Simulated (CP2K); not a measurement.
# A workflow on SnClF3 (SMILES [F][Sn]([F])([F])[Cl])

Aim: a structure relaxation (singlet SnClF3, GFN1-xTB), then energy and gradient (doublet [SnClF3]+, GFN1-xTB), then a geometry optimisation (doublet [SnClF3]+, GFN1-xTB) of ClF3Sn. 

Program for the calculation: CP2K 2026.2.

8 further runs of the same task are left out: 1 that didn't finish, 7 set aside as unsound or not needed.

## Step 1: The molecule

The species is SnClF3 (5 atoms), meant as a singlet with charge 0. As SMILES, `[F][Sn]([F])([F])[Cl]`. The shape comes from GFN2-xTB, which is rough for such elements, and wasn't checked as a minimum. The run starts from this shape.

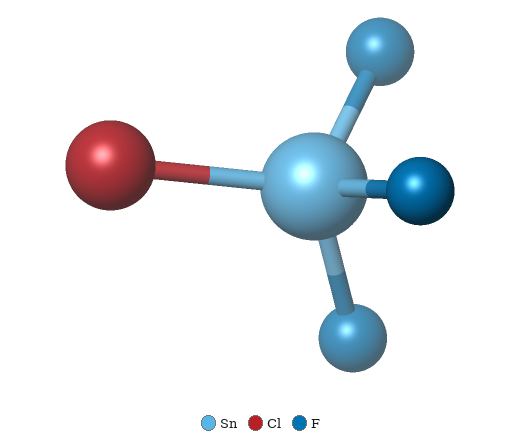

Viewed from a chosen angle; tin blue, chlorine red, fluorine blue.

## Step 2: A structure relaxation at GFN1-xTB (run 1)

molecule.xyz reads:

```xyz
5

Sn     0.000130    -0.000090     0.015960
Cl     0.012080    -0.019550     2.269900
F      1.782510     0.010420    -0.772290
F     -0.901770     1.552840    -0.743670
F     -0.892950    -1.543620    -0.769910
```

qs.inp reads:

```
&GLOBAL
 PROJECT qs
 RUN_TYPE GEO_OPT
 PRINT_LEVEL LOW
&END GLOBAL

&FORCE_EVAL
 METHOD QUICKSTEP
 &DFT
  CHARGE 0
  MULTIPLICITY 1
  &QS
   METHOD XTB
   EPS_DEFAULT 1.0E-10
   &XTB
    GFN_TYPE TBLITE
    &TBLITE
     METHOD GFN1
    &END TBLITE
    CHECK_ATOMIC_CHARGES F
   &END XTB
  &END QS
  &POISSON
   PERIODIC NONE
   POISSON_SOLVER ANALYTIC
  &END POISSON
  &SCF
   SCF_GUESS ATOMIC
   EPS_SCF 1.0E-07
   MAX_SCF 150
   ADDED_MOS 8
   &DIAGONALIZATION
    ALGORITHM STANDARD
   &END DIAGONALIZATION
   &MIXING
    METHOD DIRECT_P_MIXING
    ALPHA 0.4
   &END MIXING
   &SMEAR ON
    METHOD FERMI_DIRAC
    ELECTRONIC_TEMPERATURE [K] 300
   &END SMEAR
  &END SCF
  &PRINT
   &MOMENTS
    PERIODIC F
    REFERENCE COM
    MAX_MOMENT 1
   &END MOMENTS
   &MULLIKEN OFF
   &END MULLIKEN
   &HIRSHFELD OFF
   &END HIRSHFELD
  &END PRINT
 &END DFT
 &SUBSYS
  &CELL
   ABC [angstrom] 10.7 11.1 11
   PERIODIC NONE
  &END CELL
  &TOPOLOGY
   COORD_FILE_NAME molecule.xyz
   COORD_FILE_FORMAT XYZ
   &CENTER_COORDINATES
   &END CENTER_COORDINATES
  &END TOPOLOGY
 &END SUBSYS
&END FORCE_EVAL

&MOTION
 &GEO_OPT
  OPTIMIZER LBFGS
  MAX_ITER 100
  MAX_FORCE 4.5E-04
  RMS_FORCE 3.0E-04
 &END GEO_OPT
 &PRINT
  &TRAJECTORY
   &EACH
    GEO_OPT 1
   &END EACH
  &END TRAJECTORY
  &FORCES ON
   &EACH
    GEO_OPT 1
   &END EACH
  &END FORCES
  &RESTART OFF
  &END RESTART
  &RESTART_HISTORY OFF
  &END RESTART_HISTORY
 &END PRINT
&END MOTION
```

Started as:

```console
OMP_NUM_THREADS=1 cp2k.psmp -i qs.inp -o qs.out
```

The log of the run:

```text
CP2K| version string:                                       CP2K version 2026.2
 CP2K| Input file name                                                    qs.inp

 GLOBAL| Basis set file name                                           BASIS_SET
 GLOBAL| Potential file name                                           POTENTIAL
 GLOBAL| Coordinate file name                                       molecule.xyz
 GLOBAL| Method name                                                        CP2K
 GLOBAL| Project name                                                         qs
 GLOBAL| Run type                                                        GEO_OPT
 GLOBAL| FFT library                                                       FFTW3
 GLOBAL| Diagonalization library                                       ScaLAPACK
 GLOBAL| Global print level                                                  LOW
 GLOBAL| Total number of message passing processes                             1
 GLOBAL| Number of threads for this process                                    1
 GLOBAL| CPU model name            Intel(R) Xeon(R) Platinum 8375C CPU @ 2.90GHz

 GENERATE|  Preliminary Number of Bonds generated:                             0
 GENERATE|  Achieved consistency in connectivity generation.

                  #####   #####        #     #   #     #       #
                 #     # #     #      #    ##### #     #   # #####  ####
                 #     # #           #       #   ###   #       #   #    #
                 #     #  #####     #        #   #  #  #   #   #   ######
                 #   # #       #   #         #   #   # #   #   #   #
                 #    #  #     #  #          #   #  #  # # #   #    #   #
                  #### #  #####  #           #   ###   ##  #   #     ###

                                   GFN1-xTB
                                 Version 0.0

 TOTAL NUMBERS AND MAXIMUM NUMBERS

  Total number of            - Atomic kinds:                                   3
                             - Atoms:                                          5
                             - Shell sets:                                    12
                             - Shells:                                        12
                             - Primitive Cartesian functions:                 68
                             - Cartesian basis functions:                     32
                             - Spherical basis functions:                     30

  Maximum angular momentum of the orbital basis functions:                     2

 SCF PARAMETERS         Density guess:                                    ATOMIC
                        --------------------------------------------------------
                        max_scf:                                             150
                        max_scf_history:                                       0
                        max_diis:                                              4
                        --------------------------------------------------------
                        eps_scf:                                        1.00E-07
                        eps_scf_history:                                0.00E+00
                        eps_diis:                                       1.00E-01
                        eps_eigval:                                     1.00E-05
                        --------------------------------------------------------
                        level_shift [a.u.]:                             0.000000
                        added MOs                                        14    0
                        --------------------------------------------------------
                        Mixing method:                           DIRECT_P_MIXING
                        --------------------------------------------------------
                        Smear method:                                FERMI_DIRAC
                        Electronic temperature [K]:                        300.0
                        Electronic temperature [a.u.]:                  9.50E-04
                        Accuracy threshold:                             1.00E-10
                        --------------------------------------------------------
                        No outer SCF

 *******************************************************************************
 ***                     STARTING GEOMETRY OPTIMIZATION                      ***
 ***                                 L-BFGS                                  ***
 *******************************************************************************

 L-BFGS| RUNNING THE L-BFGS-B CODE
 L-BFGS| Machine precision = 2.220D-16

 L-BFGS| N =           15    M =            5
 L-BFGS| This problem is unconstrained.

 L-BFGS| At X0         0 variables are exactly at the bounds

 --------------------------
 OPTIMIZATION STEP:      1
 --------------------------

 Extrapolation method: initial_guess

 Number of electrons:                                                         32
 Number of occupied orbitals:                                                 16
 Number of molecular orbitals:                                                30

 Number of orbital functions:                                                 30
 Number of independent orbital functions:                                     30

 SCF WAVEFUNCTION OPTIMIZATION

[... 28 lines left out ...]
  Core Hamiltonian energy:                                    -22.26439124524673
[... 3 lines left out ...]
  Non-self consistent dispersion energy:                       -0.00134652956206
[... 5 lines left out ...]
  Total energy (extrapolated to T->0):                        -22.20585287184837
[... 4 lines left out ...]
 TB_DIPOLE| Moment [Debye]          0.02406898      -0.03842577       4.30423989
[... 34 lines left out ...]
  Core Hamiltonian energy:                                    -22.17738725412926
[... 3 lines left out ...]
  Non-self consistent dispersion energy:                       -0.00136893701564
[... 5 lines left out ...]
  Total energy (extrapolated to T->0):                        -22.08817488145583
[... 4 lines left out ...]
 TB_DIPOLE| Moment [Debye]         -0.02013461       0.04363760      -1.67130777
[... 32 lines left out ...]
  Core Hamiltonian energy:                                    -22.26122253651708
[... 3 lines left out ...]
  Non-self consistent dispersion energy:                       -0.00134885131968
[... 5 lines left out ...]
  Total energy (extrapolated to T->0):                        -22.20708956443102
[... 4 lines left out ...]
 TB_DIPOLE| Moment [Debye]          0.02033867      -0.03136105       3.82480302
[... 16 lines left out ...]
 OPT| Maximum step size is converged                                          NO
[... 7 lines left out ...]
 OPT| Maximum gradient is converged                                           NO
[... 34 lines left out ...]
  *** SCF run converged in     9 steps ***
[... 4 lines left out ...]
  Self-consistent dispersion energy:                            0.00000000000000
[... 5 lines left out ...]
  Total energy:                                               -22.20735808618803
[... 4 lines left out ...]
 TB_DIPOLE| Moment [a.u.]           0.00792979      -0.01218771       1.51179876
[... 16 lines left out ...]
 OPT| Convergence limit for maximum step size                       0.0030000000
[... 7 lines left out ...]
 OPT| Convergence limit for maximum gradient                        0.0004500000
[... 23 lines left out ...]
  Step     Update method      Time    Convergence         Total energy    Change
[... 15 lines left out ...]
  Electrostatic energy:                                         0.04528867431994
[... 4 lines left out ...]
  Fermi energy:                                                -0.43447245664766
[... 5 lines left out ...]
 TB_DIPOLE| Ref. Point [Bohr]       9.27960538      10.47657217       9.29709781
[... 11 lines left out ...]
 OPT| Total energy [hartree]                                      -22.2075816470
[... 10 lines left out ...]
 OPT| RMS step size is converged                                              NO
[... 7 lines left out ...]
 OPT| RMS gradient is converged                                              YES
[... 32 lines left out ...]
  Repulsive potential energy:                                   0.01249201190409
[... 4 lines left out ...]
  Electronic entropic energy:                                  -0.00000000000000
[... 5 lines left out ...]
 TB_DIPOLE| Dipole type                                             non-periodic
[... 3 lines left out ...]
 TB_DIPOLE| Derivative [a.u.]       0.00000000       0.00000000       0.00000000
[... 18 lines left out ...]
 OPT| Convergence limit for RMS step size                           0.0015000000
[... 7 lines left out ...]
 OPT| Convergence limit for RMS gradient                            0.0003000000
[... 31 lines left out ...]
  Core Hamiltonian energy:                                    -22.26398274163752
[... 3 lines left out ...]
  Non-self consistent dispersion energy:                       -0.00135623428719
[... 1 line left out ...]
  Electronic entropic energy:                                  -0.00000000000000
  Fermi energy:                                                -0.43514425765961

  Total energy:                                               -22.20758408608607
  Total energy (extrapolated to T->0):                        -22.20758408608607

 TB_DIPOLE| Dipole type                                             non-periodic
 TB_DIPOLE| Ref. Point [Bohr]       9.27954965      10.47668286       9.29711184
 TB_DIPOLE| Moment [a.u.]           0.00827554      -0.01288654       1.51846970
 TB_DIPOLE| Moment [Debye]          0.02103432      -0.03275431       3.85956463
 TB_DIPOLE| Derivative [a.u.]       0.00000000       0.00000000       0.00000000

 ENERGY| Total FORCE_EVAL ( QS ) energy [hartree]            -22.207584086086065

 L-BFGS| At iterate    5    f= -2.22076D+01    |proj g|=  8.49828D-05

 OPT| **************************************************************************
 OPT| Step number                                                              5
 OPT| Optimization method                                                  LBFGS
 OPT| Total energy [hartree]                                      -22.2075840861
 OPT| Effective energy change [hartree]                            -0.0000002125
 OPT| Decrease in energy                                                     YES
 OPT| Used time [s]                                                        0.037
 OPT|
 OPT| Maximum step size                                             0.0008975895
 OPT| Convergence limit for maximum step size                       0.0030000000
 OPT| Maximum step size is converged                                         YES
 OPT|
 OPT| RMS step size                                                 0.0003526853
 OPT| Convergence limit for RMS step size                           0.0015000000
 OPT| RMS step size is converged                                             YES
 OPT|
 OPT| Maximum gradient                                              0.0000849828
 OPT| Convergence limit for maximum gradient                        0.0004500000
 OPT| Maximum gradient is converged                                          YES
 OPT|
 OPT| RMS gradient                                                  0.0000404429
 OPT| Convergence limit for RMS gradient                            0.0003000000
 OPT| RMS gradient is converged                                              YES
 OPT| **************************************************************************
 OPT| Estimated peak process memory after this step [MiB]                    193

 *******************************************************************************
 ***                    GEOMETRY OPTIMIZATION COMPLETED                      ***
 *******************************************************************************

 write_final_structure: Optimization converged, writing XYZ file gladly:
  qs-FINAL-1_5.xyz

 write_final_structure: Optimization converged, writing CIF file gladly:
  qs-FINAL-1_5.cif

 write_final_structure: Done!

                    Reevaluating energy at the minimum

 Extrapolation method: ASPC

 Number of electrons:                                                         32
 Number of occupied orbitals:                                                 16
 Number of molecular orbitals:                                                30

 Number of orbital functions:                                                 30
 Number of independent orbital functions:                                     30

 SCF WAVEFUNCTION OPTIMIZATION

  Step     Update method      Time    Convergence         Total energy    Change
  ------------------------------------------------------------------------------
     1 TBLite/Diag 0.40E+00    0.0     0.00000001       -22.2075840861 -2.22E+01

  *** SCF run converged in     1 steps ***

  Core Hamiltonian energy:                                    -22.26398274312503
  Repulsive potential energy:                                   0.01249105796480
  Electrostatic energy:                                         0.04526383336134
  Self-consistent dispersion energy:                            0.00000000000000
  Non-self consistent dispersion energy:                       -0.00135623428719
  Correction for halogen bonding:                               0.00000000000000
  Electronic entropic energy:                                  -0.00000000000000
  Fermi energy:                                                -0.43514425831851

  Total energy:                                               -22.20758408608608
  Total energy (extrapolated to T->0):                        -22.20758408608608

 TB_DIPOLE| Dipole type                                             non-periodic
 TB_DIPOLE| Ref. Point [Bohr]       9.27954965      10.47668286       9.29711184
 TB_DIPOLE| Moment [a.u.]           0.00827547      -0.01288657       1.51846975
 TB_DIPOLE| Moment [Debye]          0.02103414      -0.03275440       3.85956477
 TB_DIPOLE| Derivative [a.u.]       0.00000000       0.00000000       0.00000000

 ENERGY| Total FORCE_EVAL ( QS ) energy [hartree]            -22.207584086086079

 MEMORY| Estimated peak process memory [MiB]                                 193

 -------------------------------------------------------------------------------
 -                                                                             -
 -                                T I M I N G                                  -
 -                                                                             -
 -------------------------------------------------------------------------------
 SUBROUTINE                       CALLS  ASD         SELF TIME        TOTAL TIME
                                MAXIMUM       AVERAGE  MAXIMUM  AVERAGE  MAXIMUM
 CP2K                                 1  1.0    0.006    0.006    0.348    0.348
 cp_geo_opt                           1  2.0    0.000    0.000    0.332    0.332
 geoopt_lbfgs                         1  3.0    0.000    0.000    0.332    0.332
 cp_eval_at                           8  4.9    0.002    0.002    0.327    0.327
 cp_opt_gopt_step                     5  4.0    0.001    0.001    0.317    0.317
 qs_forces                            7  6.0    0.001    0.001    0.313    0.313
 qs_energies                          8  6.8    0.001    0.001    0.291    0.291
 scf_env_do_scf                       8  7.8    0.000    0.000    0.224    0.224
 scf_env_do_scf_inner_loop           81  9.0    0.010    0.010    0.223    0.223
 qs_scf_new_mos                      81 10.0    0.001    0.001    0.189    0.189
 cp_dbcsr_plus_fm_fm_t               96 11.8    0.002    0.002    0.107    0.107
 calculate_dm_sparse                 89 11.0    0.001    0.001    0.100    0.100
 dbcsr_multiply_generic             121 12.9    0.005    0.005    0.091    0.091
 copy_dbcsr_to_fm                   188 11.4    0.002    0.002    0.050    0.050
 make_m2s                           242 13.9    0.003    0.003    0.050    0.050
 -------------------------------------------------------------------------------

 -------------------------------------------------------------------------------
```

Run time: 1.5 s. Hardware: 1 thread of Intel Xeon Platinum 8375C at 2.90GHz (Ice Lake), shared host; peak memory 0.19 GiB.

Step by step:

| step | energy from the first frame kept (eV) | largest force (eV/Å) |
| --- | --- | --- |
| 1 | 0.0000 | 0.4124 |
| 2 | -0.0073 | 0.2752 |
| 3 | -0.0134 | 0.0390 |
| 4 | -0.0134 | 0.0142 |
| 5 | -0.0135 | 0.0053 |
| 6 | -0.0135 | 0.0053 |

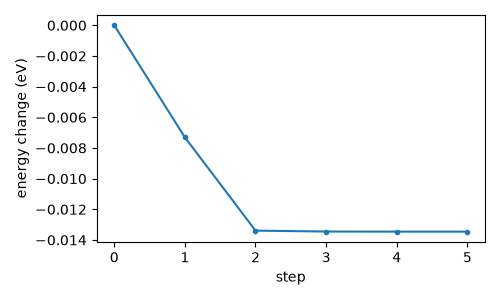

Energy along the run.

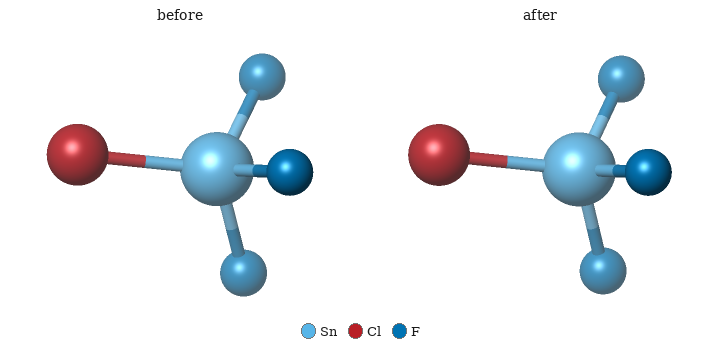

Before and after, at one scale.

After the run. Bond lengths: Sn1–Cl2 2.262 Å, Sn1–F3 1.895 Å, Sn1–F4 1.895 Å, Sn1–F5 1.895 Å. Angles: Cl2–Sn1–F3 112.7°, Cl2–Sn1–F4 112.7°, Cl2–Sn1–F5 112.7°, F3–Sn1–F4 106.1°, F3–Sn1–F5 106.0°, F4–Sn1–F5 106.1°.

[end of part 1 of 2]
